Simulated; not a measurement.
# PbO2: a trial structure relaxed

Aim: relax PbO2 from this start, random cell with space group Fdd2 (No. 43), and see where it ends.

Method: DFT PBE, scalar-relativistic, plane waves, PAW.

## Step 1: Starting point

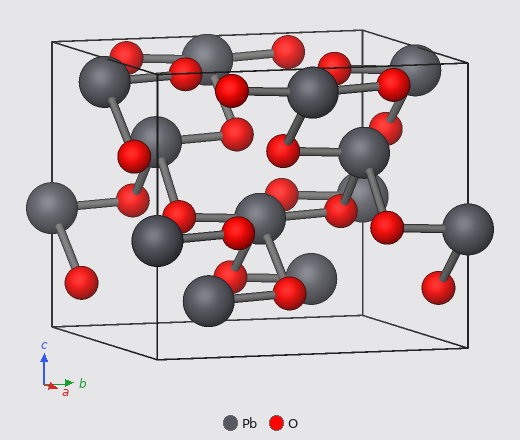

Start, viewed slightly off an axis; lead dark grey, oxygen red. The cell drawn here is the conventional one.

As a file:

```cif
data_structure
_symmetry_space_group_name_H-M 'Fdd2'
_symmetry_Int_Tables_number 43
_cell_length_a 7.4415
_cell_length_b 7.5852
_cell_length_c 6.6200
_cell_angle_alpha 90.000
_cell_angle_beta 90.000
_cell_angle_gamma 90.000
_cell_volume 373.67
loop_
_atom_site_label
_atom_site_type_symbol
_atom_site_symmetry_multiplicity
_atom_site_Wyckoff_symbol
_atom_site_fract_x
_atom_site_fract_y
_atom_site_fract_z
_atom_site_occupancy
Pb1 Pb 8 a 0.25000 0.25000 0.66667 1
O1 O 16 b 0.75000 0.01021 0.68306 1
```

## Step 2: A loose first relaxation

Input file input.yaml:

```yaml
crystal:
  lattice:
    - [0.0, 3.7926003887, 3.3100042385]
    - [3.7207415774, 0.0, 3.3100042385]
    - [3.7207415774, 3.7926003887, 0.0]
  atoms:
    - { symbol: Pb, position: [0.8333333333, 0.8333333333, 0.6666666667] }
    - { symbol: Pb, position: [0.5833333333, 0.5833333333, 0.4166666667] }
    - { symbol: O, position: [0.5567286004, 0.0771555264, 0.4228444736] }
    - { symbol: O, position: [0.0771555264, 0.5567286004, 0.9432713996] }
    - { symbol: O, position: [0.8271555264, 0.3067286004, 0.6932713996] }
    - { symbol: O, position: [0.3067286004, 0.8271555264, 0.1728444736] }
basis:
  ecutwfc: 420
kpoints:
  mp_grid: { grid: [4, 4, 4] }
hamiltonian:
  xc: pbe
scf:
  occupations: { method: gaussian, width: 0.1 }
  lower_state_search: "off"
output:
  forces: true
  stress: true
  eigenvalues: true
relax:
  adjacent_minimum: "off"
  f_tol: 0.04
  max_steps: 70
  cell: { stress_tol: 0.4 }
```

Started as:

```bash
> dft run input.yaml --threads 1 --pin off --max-ram 2560MiB --backend cpu --events-out ev --progress --plain --runs-dir out
```

Log:

```text
Warning: RAYON_NUM_THREADS=1 ignored (pool sized by the plan → 1); use --threads N
Engine: dft, x86_64-unknown-linux-gnu
Pseudopotentials: kind: paw
Pseudopotential: Pb, paw, valence charge 14, recommended cutoff 420 eV (normal), Pb.paw
Pseudopotential: O, paw, valence charge 6, recommended cutoff 420 eV (normal), O.paw
Functional definition: PBE
  parameter kappa = 0.804
  parameter beta = 0.06672455060314922
  exchange = pbe_x(kappa = kappa, mu = beta*pi^2/3)
  correlation = pbe_c(beta = beta)
Crystal: 6 atoms, lattice volume = 93.417 Å³
Basis set: ecut = 420 eV, 1823 PW (Γ), exchange–correlation on 72×72×72 points (8 copies of the dense FFT grid, shifted against one another)
Bands: 32, of which v1, the nominal top of the filled ones, is band 26 counted from 1 (25 counted from 0)
Symmetry: 4 space group operations
Space group: Fdd2 (ITA 43), of the structure as read, at distance tolerance 4.5e-5 Å
k-points: 18 of 64 (time reversal used)
Non-local potential: Pb, projectors of the file, l = 0: 2, l = 1: 2, l = 2: 2, l = 3: 2
Non-local potential: O, projectors of the file, l = 0: 2, l = 1: 2, l = 2: 1
PAW form: soft (Blöchl's): semilocal exchange-correlation on the pseudo side does not see the compensation charge
PAW one-centre angular grid: Pb, 590 points (default); XC on 64 Gauss nodes
PAW one-centre angular grid: O, 110 points (default); XC on 64 Gauss nodes
Initial density: superposition of atomic densities (neutral atoms: chi_scale 0, normalization atom), corrected by the library's trained network
Initial wavefunctions: pseudopotential atomic-orbital guess
Functional: x = pbe(κ = 0.804, μ = 0.2195149727645171), c = pbe(β = 0.06672455060314922)
SCF iter   1: F=—  HF=-26074.600508 eV  |F-HF|=—  |Δ(HF+E_count)|=         —  Δρ=6.87e-3  dr2=1.80e-2  ethr=1.77e-3  ⟨swp⟩=7.3  Hψ=2906  notcnv=0
preconditioner: auto → Resta (q_TF=auto, 2.475 Å⁻¹)  ε∞=4.3  [insulator: Δε(μ)=1.187 eV  Ē_g=15.156 eV  σ=0.100 eV  W_gap=1.00  n_scr=18 (ndim 8)  ℏωp=27.7 eV  f_vac=0.069  D(μ)=0.00/eV (n_scr^D=0)  ε∞_Penn≈4.3]
SCF iter   2: F=—  HF=-26074.597552 eV  |F-HF|=—  |Δ(HF+E_count)|=   2.96e-3  Δρ=3.33e-3  dr2=3.89e-3  ethr=3.47e-5  ⟨swp⟩=2.1  Hψ=1171  notcnv=0  defer=2
SCF iter   3: F=—  HF=-26074.597429 eV  |F-HF|=—  |Δ(HF+E_count)|=   1.24e-4  Δρ=1.00e-3  dr2=8.82e-4  ethr=7.48e-6  ⟨swp⟩=2.7  Hψ=982  notcnv=0  defer=2
SCF iter   4: F=—  HF=-26074.597317 eV  |F-HF|=—  |Δ(HF+E_count)|=   1.11e-4  Δρ=2.47e-4  dr2=4.31e-5  ethr=1.70e-6  ⟨swp⟩=2.1  Hψ=794  notcnv=0  defer=2
SCF iter   5: F=—  HF=-26074.597379 eV  |F-HF|=—  |Δ(HF+E_count)|=   6.18e-5  Δρ=6.04e-5  dr2=3.38e-6  ethr=8.29e-8  ⟨swp⟩=2.3  Hψ=916  notcnv=0  defer=2
SCF iter   6: F=—  HF=-26074.597383 eV  |F-HF|=—  |Δ(HF+E_count)|=   3.97e-6  Δρ=1.33e-5  dr2=1.85e-7  ethr=6.50e-9  ⟨swp⟩=2.2  Hψ=939  notcnv=0  defer=2
SCF iter   7: F=-26074.597383 eV  HF=-26074.597383 eV  |F-HF|=1.64e-8  |Δ(HF+E_count)|=   3.84e-7  Δρ=3.24e-6  dr2=1.29e-8  ethr=1.92e-10  ⟨swp⟩=11.2  Hψ=3133  notcnv=0
SCF 1 converged in 7 iterations: F = -26074.597383 eV  dr2 = 1.29e-8
relax step   1: F+E_penalty+E_count = -26074.59738331 eV  Δ(F+E_penalty+E_count) = +0.000e0 eV  max|allowed force component| = 1.549e-1 eV/Å  Δτ_max = 0.0000 Å  P = +6.392 GPa  Ω = 93.417 Å³  (7 SCF iters, dr2 threshold 1.00e-7 eV, accepted)
Crystal: 6 atoms, lattice volume = 97.477 Å³
Basis set: ecut = 420 eV, 1919 PW (Γ), exchange–correlation on 72×72×72 points (8 copies of the dense FFT grid, shifted against one another)
Initial density: handed on by an earlier stage of this run
Initial wavefunctions: those handed on with the density
iter 1 solved again at ethr=1.30e-4 eV; its pass at ethr=3.10e-3 eV (dr2=6.75e-2 eV) is discarded
SCF iter   1: F=—  HF=-26075.105510 eV  |F-HF|=—  |Δ(HF+E_count)|=         —  Δρ=1.73e-2  dr2=6.74e-2  ethr=1.30e-4  ⟨swp⟩=1.9  Hψ=3673  notcnv=0
preconditioner: auto → Resta (q_TF=auto, 2.457 Å⁻¹)  ε∞=4.2  [insulator: Δε(μ)=1.115 eV  Ē_g=15.098 eV  σ=0.100 eV  W_gap=1.00  n_scr=18 (ndim 8)  ℏωp=27.1 eV  f_vac=0.106  D(μ)=0.00/eV (n_scr^D=0)  ε∞_Penn≈4.2]
SCF iter   2: F=—  HF=-26075.099596 eV  |F-HF|=—  |Δ(HF+E_count)|=   5.91e-3  Δρ=8.38e-3  dr2=1.32e-2  ethr=1.30e-4  ⟨swp⟩=1.9  Hψ=662  notcnv=0
SCF iter   3: F=—  HF=-26075.101426 eV  |F-HF|=—  |Δ(HF+E_count)|=   1.83e-3  Δρ=1.83e-3  dr2=2.17e-3  ethr=2.53e-5  ⟨swp⟩=2.2  Hψ=855  notcnv=0
SCF iter   4: F=—  HF=-26075.101304 eV  |F-HF|=—  |Δ(HF+E_count)|=   1.22e-4  Δρ=5.19e-4  dr2=1.36e-4  ethr=4.17e-6  ⟨swp⟩=2.0  Hψ=771  notcnv=0
SCF iter   5: F=—  HF=-26075.101399 eV  |F-HF|=—  |Δ(HF+E_count)|=   9.47e-5  Δρ=1.04e-4  dr2=8.70e-6  ethr=2.62e-7  ⟨swp⟩=2.1  Hψ=839  notcnv=0
SCF iter   6: F=-26075.101411 eV  HF=-26075.101411 eV  |F-HF|=5.76e-7  |Δ(HF+E_count)|=   1.17e-5  Δρ=2.79e-5  dr2=5.85e-7  ethr=1.15e-9  ⟨swp⟩=6.6  Hψ=3416  notcnv=0
SCF 2 converged in 6 iterations: F = -26075.101411 eV  dr2 = 5.85e-7
relax step   2: F+E_penalty+E_count = -26075.10141132 eV  Δ(F+E_penalty+E_count) = -5.040e-1 eV  max|allowed force component| = 1.473e-1 eV/Å  Δτ_max = 0.0703 Å  P = +2.381 GPa  Ω = 97.477 Å³  energy of the carried Pulay correction = -1.311e-2 eV  (6 SCF iters, dr2 threshold 6.00e-7 eV, accepted)
Crystal: 6 atoms, lattice volume = 98.737 Å³
Basis set: ecut = 420 eV, 1915 PW (Γ), exchange–correlation on 72×72×72 points (8 copies of the dense FFT grid, shifted against one another)
iter 1 solved again at ethr=1.11e-4 eV; its pass at ethr=3.10e-3 eV (dr2=5.76e-2 eV) is discarded
SCF iter   1: F=—  HF=-26075.561647 eV  |F-HF|=—  |Δ(HF+E_count)|=         —  Δρ=1.71e-2  dr2=5.72e-2  ethr=1.11e-4  ⟨swp⟩=1.8  Hψ=3703  notcnv=0
preconditioner: auto → Resta (q_TF=auto, 2.452 Å⁻¹)  ε∞=4.1  [insulator: Δε(μ)=1.115 eV  Ē_g=15.257 eV  σ=0.100 eV  W_gap=1.00  n_scr=22 (ndim 8)  ℏωp=26.9 eV  f_vac=0.122  D(μ)=0.00/eV (n_scr^D=0)  ε∞_Penn≈4.1]
SCF iter   2: F=—  HF=-26075.559443 eV  |F-HF|=—  |Δ(HF+E_count)|=   2.20e-3  Δρ=8.25e-3  dr2=1.33e-2  ethr=1.10e-4  ⟨swp⟩=1.7  Hψ=671  notcnv=0
SCF iter   3: F=—  HF=-26075.561739 eV  |F-HF|=—  |Δ(HF+E_count)|=   2.30e-3  Δρ=8.47e-4  dr2=3.35e-4  ethr=2.55e-5  ⟨swp⟩=2.1  Hψ=792  notcnv=0
SCF iter   4: F=—  HF=-26075.561935 eV  |F-HF|=—  |Δ(HF+E_count)|=   1.96e-4  Δρ=4.71e-4  dr2=1.79e-4  ethr=6.44e-7  ⟨swp⟩=2.4  Hψ=1140  notcnv=0
SCF iter   5: F=—  HF=-26075.561906 eV  |F-HF|=—  |Δ(HF+E_count)|=   2.87e-5  Δρ=1.14e-4  dr2=6.23e-6  ethr=3.44e-7  ⟨swp⟩=2.0  Hψ=769  notcnv=0
SCF iter   6: F=-26075.561917 eV  HF=-26075.561916 eV  |F-HF|=3.88e-7  |Δ(HF+E_count)|=   1.02e-5  Δρ=1.36e-5  dr2=1.41e-7  ethr=1.15e-9  ⟨swp⟩=6.4  Hψ=3301  notcnv=0
SCF 3 converged in 6 iterations: F = -26075.561917 eV  dr2 = 1.41e-7
relax step   3: F+E_penalty+E_count = -26075.56191667 eV  Δ(F+E_penalty+E_count) = -4.605e-1 eV  max|allowed force component| = 1.408e-1 eV/Å  Δτ_max = 0.0717 Å  P = +1.339 GPa  Ω = 98.737 Å³  energy of the carried Pulay correction = -1.707e-2 eV  (6 SCF iters, dr2 threshold 6.00e-7 eV, accepted)
[... from here on, the SCF cycles and remarks between the steps are left out ...]
relax step   4: F+E_penalty+E_count = -26075.95007504 eV  Δ(F+E_penalty+E_count) = -3.882e-1 eV  max|allowed force component| = 1.406e-1 eV/Å  Δτ_max = 0.0612 Å  P = +0.994 GPa  Ω = 98.356 Å³  energy of the carried Pulay correction = -1.588e-2 eV  (6 SCF iters, dr2 threshold 6.00e-7 eV, accepted)
relax step   5: F+E_penalty+E_count = -26076.22786015 eV  Δ(F+E_penalty+E_count) = -2.778e-1 eV  max|allowed force component| = 8.692e-2 eV/Å  Δτ_max = 0.0717 Å  P = -0.087 GPa  Ω = 98.915 Å³  energy of the carried Pulay correction = -1.763e-2 eV  (6 SCF iters, dr2 threshold 6.00e-7 eV, accepted)
relax step   6: F+E_penalty+E_count = -26076.34968321 eV  Δ(F+E_penalty+E_count) = -1.218e-1 eV  max|allowed force component| = 5.798e-2 eV/Å  Δτ_max = 0.0577 Å  P = -0.251 GPa  Ω = 97.923 Å³  energy of the carried Pulay correction = -1.452e-2 eV  (6 SCF iters, dr2 threshold 6.00e-7 eV, accepted)
relax step   7: F+E_penalty+E_count = -26076.35575986 eV  Δ(F+E_penalty+E_count) = -6.077e-3 eV  max|allowed force component| = 1.226e-2 eV/Å  Δτ_max = 0.0060 Å  P = +0.053 GPa  Ω = 97.049 Å³  energy of the carried Pulay correction = -1.176e-2 eV  (6 SCF iters, dr2 threshold 6.00e-7 eV, accepted)
relax step   8: F+E_penalty+E_count = -26076.75764245 eV  Δ(F+E_penalty+E_count) = -4.019e-1 eV  max|allowed force component| = 1.370e-1 eV/Å  Δτ_max = 0.0000 Å  P = +4.079 GPa  Ω = 97.049 Å³  stress off target by 1.13e1 GPa  SCF on the basis re-selected at this cell (its energy is not comparable with the rows above)  (7 SCF iters)
relax step   9: F+E_penalty+E_count = -26076.92609867 eV  Δ(F+E_penalty+E_count) = -1.685e-1 eV  max|allowed force component| = 2.060e-1 eV/Å  Δτ_max = 0.0273 Å  P = -0.216 GPa  Ω = 100.490 Å³  energy of the carried Pulay correction = -1.101e-2 eV  (6 SCF iters, dr2 threshold 6.00e-7 eV, accepted)
relax step  10: F+E_penalty+E_count = -26077.04162582 eV  Δ(F+E_penalty+E_count) = -1.155e-1 eV  max|allowed force component| = 2.936e-1 eV/Å  Δτ_max = 0.0676 Å  P = +2.347 GPa  Ω = 99.519 Å³  energy of the carried Pulay correction = -4.916e-3 eV  (6 SCF iters, dr2 threshold 6.00e-7 eV, accepted)
relax step  11: F+E_penalty+E_count = -26077.07865705 eV  Δ(F+E_penalty+E_count) = -3.703e-2 eV  max|allowed force component| = 1.210e-2 eV/Å  Δτ_max = 0.0125 Å  P = -0.765 GPa  Ω = 101.306 Å³  energy of the carried Pulay correction = -1.063e-2 eV  (6 SCF iters, dr2 threshold 6.00e-7 eV, accepted)
relax step  12: F+E_penalty+E_count = -26077.08614006 eV  Δ(F+E_penalty+E_count) = -7.483e-3 eV  max|allowed force component| = 2.011e-2 eV/Å  Δτ_max = 0.0068 Å  P = +0.203 GPa  Ω = 100.051 Å³  energy of the carried Pulay correction = -5.343e-3 eV  (5 SCF iters, dr2 threshold 6.00e-7 eV, accepted)
relax step  13: F+E_penalty+E_count = -26077.14249775 eV  Δ(F+E_penalty+E_count) = -5.636e-2 eV  max|allowed force component| = 1.662e-2 eV/Å  Δτ_max = 0.0000 Å  P = +0.764 GPa  Ω = 100.051 Å³  stress off target by 2.26e0 GPa  SCF on the basis re-selected at this cell (its energy is not comparable with the rows above)  (6 SCF iters)
relax step  14: F+E_penalty+E_count = -26077.16535477 eV  Δ(F+E_penalty+E_count) = -2.286e-2 eV  max|allowed force component| = 2.685e-2 eV/Å  Δτ_max = 0.0176 Å  P = +0.251 GPa  Ω = 100.548 Å³  energy of the carried Pulay correction = -6.581e-4 eV  (5 SCF iters, dr2 threshold 6.00e-7 eV, accepted)
relax step  15: F+E_penalty+E_count = -26077.16894272 eV  Δ(F+E_penalty+E_count) = -3.588e-3 eV  max|allowed force component| = 1.275e-2 eV/Å  Δτ_max = 0.0137 Å  P = +0.034 GPa  Ω = 100.864 Å³  energy of the carried Pulay correction = -1.116e-3 eV  (5 SCF iters, dr2 threshold 6.00e-7 eV, accepted)
iter 1 solved again at ethr=8.65e-8 eV; its pass at ethr=3.10e-3 eV (dr2=4.50e-5 eV) is discarded
SCF iter   1: F=—  HF=-26077.174176 eV  |F-HF|=—  |Δ(HF+E_count)|=         —  Δρ=3.11e-4  dr2=1.19e-5  ethr=8.65e-8  ⟨swp⟩=4.1  Hψ=4427  notcnv=0
preconditioner: auto → LDOS  [insulator: Δε(μ)=0.858 eV  Ē_g=15.790 eV  σ=0.100 eV  W_gap=0.86  n_scr=32 (ndim 8)  ℏωp=26.7 eV  f_vac=0.184  D(μ)=0.85/eV (n_scr^D=2)  ε∞_Penn≈3.9  β→1.0]
SCF iter   2: F=—  HF=-26077.174649 eV  |F-HF|=—  |Δ(HF+E_count)|=   4.73e-4  Δρ=9.45e-5  dr2=6.61e-6  ethr=2.30e-8  ⟨swp⟩=2.2  Hψ=1049  notcnv=0
SCF iter   3: F=—  HF=-26077.174642 eV  |F-HF|=—  |Δ(HF+E_count)|=   7.34e-6  Δρ=5.30e-5  dr2=2.34e-6  ethr=1.27e-8  ⟨swp⟩=2.2  Hψ=1020  notcnv=0
SCF iter   4: F=—  HF=-26077.174638 eV  |F-HF|=—  |Δ(HF+E_count)|=   3.65e-6  Δρ=1.67e-5  dr2=2.25e-7  ethr=4.49e-9  ⟨swp⟩=2.2  Hψ=757  notcnv=0
SCF iter   5: F=—  HF=-26077.174638 eV  |F-HF|=—  |Δ(HF+E_count)|=   5.96e-9  Δρ=3.22e-6  dr2=8.09e-9  ethr=4.34e-10  ⟨swp⟩=2.0  Hψ=761  notcnv=0
SCF iter   6: F=-26077.174638 eV  HF=-26077.174638 eV  |F-HF|=5.46e-11  |Δ(HF+E_count)|=  6.18e-11  Δρ=4.48e-7  dr2=1.07e-10  ethr=7.38e-12  ⟨swp⟩=7.4  Hψ=2789  notcnv=0
SCF 16 converged in 6 iterations: F = -26077.174638 eV  dr2 = 1.07e-10
relax step  16: F+E_penalty+E_count = -26077.17463800 eV  Δ(F+E_penalty+E_count) = -5.695e-3 eV  max|allowed force component| = 1.369e-2 eV/Å  Δτ_max = 0.0000 Å  P = +0.075 GPa  Ω = 100.864 Å³  stress off target by 3.94e-1 GPa  SCF on the basis re-selected at this cell (its energy is not comparable with the rows above)  (6 SCF iters)
basis re-selected at this cell: Δ(F+E_penalty+E_count) = -5.695e-3 eV, ΔP = +0.041 GPa vs the last step (what re-selecting the basis moved, of the pressure what is left beyond the Pulay correction that the steps carried, after the strain that the cell walked since its last selection, with what the two solves' SCF thresholds leave and, on support functions, any second-order correction that the steps lacked; it is no measure of the basis error at this ecutwfc). This SCF's stress stands 3.94e-1 GPa from its target on what of the cell is left free (relax.cell.stress_tol is 4.00e-1 GPa) and its largest allowed force component is 1.37e-2 eV/Å (relax.f_tol is 4.00e-2 eV/Å): within both
SCF converged after 6 iterations
Free energy (F): -26077.174638 eV
Harris-Foulkes:  -26077.174638 eV  (|F-HF|=5.46e-11)
Internal energy: -26077.170372 eV  (E = F + TS)
E sigma→0 (E₀):  -26077.172505 eV
Entropy (-TS):   -0.004266 eV (-0.711 meV/atom)
Fermi energy:    5.413724 eV
--- Per-component energies (eV) ---
  E_band       = -204.696470
  E_kinetic    = 1276.215205
  E_local      = -4201.100540  (includes V_loc(G=0)·N_el)
  E_nonlocal   = 903.105210
  E_hartree    = 1646.506690
  E_xc         = -725.614155
  E_vxc        = -628.565190  (∫ρ·V_xc dr)
  E_paw        = -21465.702253  (= ΣΔE_a)
  E_vpaw       = -847.373630  (= ΣTr[D̂ρ^β])
  E_aug_tail   = 0.009581  (compensation charges beyond the density's cutoff)
  E_ewald      = -3510.590110
  E_smearing   = -0.004266  (= −TS)
  E_closure    = -0.000000  (closes the sum)
  Σ components = -26077.174638   (vs F -26077.174638, Δ=0.00e0)
--- Forces (eV/Å), atoms counted from 1 ---
  atom   1  Pb     0.00000000     0.00000000     0.00043796
  atom   2  Pb    -0.00000000    -0.00000000     0.00043796
  atom   3  O     -0.00023162    -0.01369239    -0.00021894
  atom   4  O      0.00023162     0.01369239    -0.00021894
  atom   5  O     -0.00023162     0.01369239    -0.00021894
  atom   6  O      0.00023162    -0.01369239    -0.00021894
  max |Σ_I F_I| component: 1.53e-7 eV/Å
--- Stress (GPa, compression-positive) ---
       -0.088968       0.000000      -0.000000
        0.000000       0.393600      -0.000000
       -0.000000      -0.000000      -0.081096
  P = ⅓ Tr σ = 0.0745 GPa (0.745 kbar)
--- Band table (eV; the first three rows and the last of 18) ---
  k-point 0: bands = ["-12.3148", "-12.1046", "-12.0952", "-11.7223", "-9.7292", "-9.7121", "-9.7120", "-9.5263", "-9.4938", "-9.4937", "-9.4688", "-8.2576", "-7.8652", "-7.6573", "-0.5669", "1.5819", "1.5826", "2.0660", "2.6551", "2.6555", "2.8612", "4.3078", "4.8323", "4.8330", "5.0610", "5.0620", "5.1731", "8.4916", "13.7595", "14.2119", "14.5586", "15.5472"]
  k-point 1: bands = ["-12.2525", "-12.0791", "-11.8432", "-11.5615", "-9.7276", "-9.7208", "-9.6667", "-9.5355", "-9.4991", "-9.4681", "-9.4588", "-8.6614", "-8.2785", "-7.6213", "-1.3003", "0.4982", "1.5625", "2.3771", "2.8991", "3.0684", "3.6572", "4.2776", "4.8181", "4.9493", "4.9909", "5.0144", "6.6361", "8.5847", "13.0390", "14.0226", "14.6823", "15.2282"]
  k-point 2: bands = ["-12.2371", "-12.0436", "-11.4967", "-11.3409", "-9.7413", "-9.6883", "-9.5742", "-9.5488", "-9.5021", "-9.4488", "-9.2215", "-9.1501", "-9.0103", "-7.6198", "-1.5635", "-0.3757", "1.5585", "2.7424", "2.9931", "3.1440", "3.9937", "4.5986", "4.8692", "4.8877", "4.9928", "5.1603", "7.8652", "8.9690", "12.3351", "12.8787", "14.6593", "14.8856"]
  k-point 17: bands = ["-11.8175", "-11.8175", "-11.2000", "-11.2000", "-9.7866", "-9.7866", "-9.5845", "-9.5845", "-9.5026", "-9.5026", "-9.2472", "-9.2472", "-8.7876", "-8.7876", "-2.2884", "-2.2884", "2.5136", "2.5136", "3.9005", "3.9005", "4.7053", "4.7053", "4.8658", "4.8658", "5.2986", "5.2986", "9.6982", "9.6982", "12.1819", "12.1819", "12.8846", "12.8846"]
--- Relaxed structure (13 steps of the walk, 13 accepted, 3 SCFs on fresh bases) ---
  F+E_penalty+E_count = -26077.17463800 eV   max|allowed force component| = 1.369e-2 eV/Å   (the final SCF, on the basis selected at the relaxed cell)
  cell:  # Å, volume = 100.8644 Å³
    - [0.0, 5.45461858337548, 3.040358410253111]
    - [3.041016962100986, 0.0, 3.040358410253111]
    - [3.041016962100986, 5.45461858337548, 0.0]
  atoms:
    - { symbol: Pb, position: [0.8224009313150438, 0.8224009313150435, 0.6775990686849563] }
    - { symbol: Pb, position: [0.572400931315044, 0.5724009313150438, 0.4275990686849561] }
    - { symbol: O, position: [0.6213726022743693, 0.023443926510586965, 0.4765590835273766] }
    - { symbol: O, position: [0.023443926510586965, 0.6213726022743693, 0.8786243876876672] }
    - { symbol: O, position: [0.7734409164726235, 0.3713756123123326, 0.6286273977256313] }
    - { symbol: O, position: [0.3713756123123328, 0.7734409164726233, 0.2265560734894131] }
```

Run time: 29 s. Hardware: 1 thread of AMD EPYC 9B45 (Zen 5), shared host; peak memory 0.42 GiB.

Step by step:

```csv
step,E - E(step 1) (eV/cell),largest force component (eV/Å),pressure (GPa),volume (Å³)
1,0.0000,0.1549,6.39,93.42
2,-0.5040,0.1473,2.38,97.48
3,-0.9645,0.1408,1.34,98.74
4,-1.3527,0.1406,0.99,98.36
5,-1.6305,0.0869,-0.09,98.92
6,-1.7523,0.0580,-0.25,97.92
7,-1.7584,0.0123,0.05,97.05
8,-2.1603,0.1370,4.08,97.05
9,-2.3287,0.2060,-0.22,100.49
10,-2.4442,0.2936,2.35,99.52
11,-2.4813,0.0121,-0.76,101.31
12,-2.4888,0.0201,0.20,100.05
13,-2.5451,0.0166,0.76,100.05
14,-2.5680,0.0269,0.25,100.55
15,-2.5716,0.0128,0.03,100.86
16,-2.5773,0.0137,0.07,100.86
```

Step 1 is the start. Steps 8, 13, 16 each repeat the geometry before them on a plane-wave basis chosen anew, so the energy can jump there without any move.

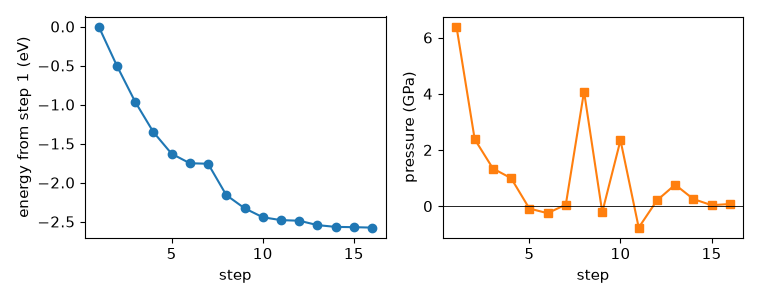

Energy and pressure along the relaxation.

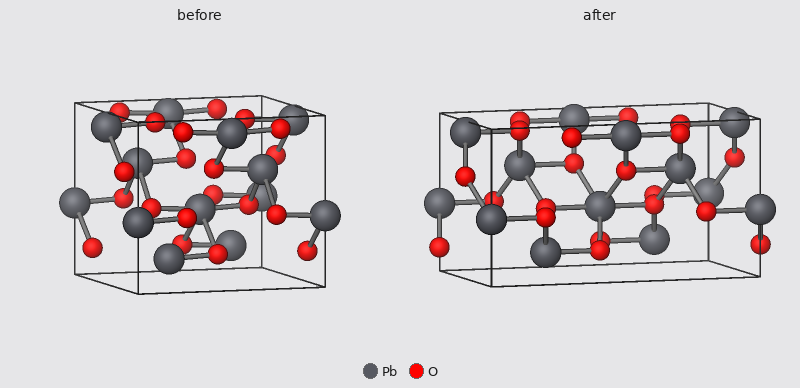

Before and after, at one scale.

Lengths and angles in the start's conventional setting:

|  | before | after | change |
| --- | --- | --- | --- |
| a (Å) | 7.441 | 6.082 | -18.3 % |
| b (Å) | 7.585 | 10.909 | +43.8 % |
| c (Å) | 6.620 | 6.081 | -8.1 % |
| volume (Å³/atom) | 15.57 | 16.81 | +8.0 % |
| shortest distance (Å) | 1.977 | 2.193 | +10.9 % |
| space group (0.01 Å) | Fdd2 | I4_1/amd | changed |

(Continued in part 2 of 2.)
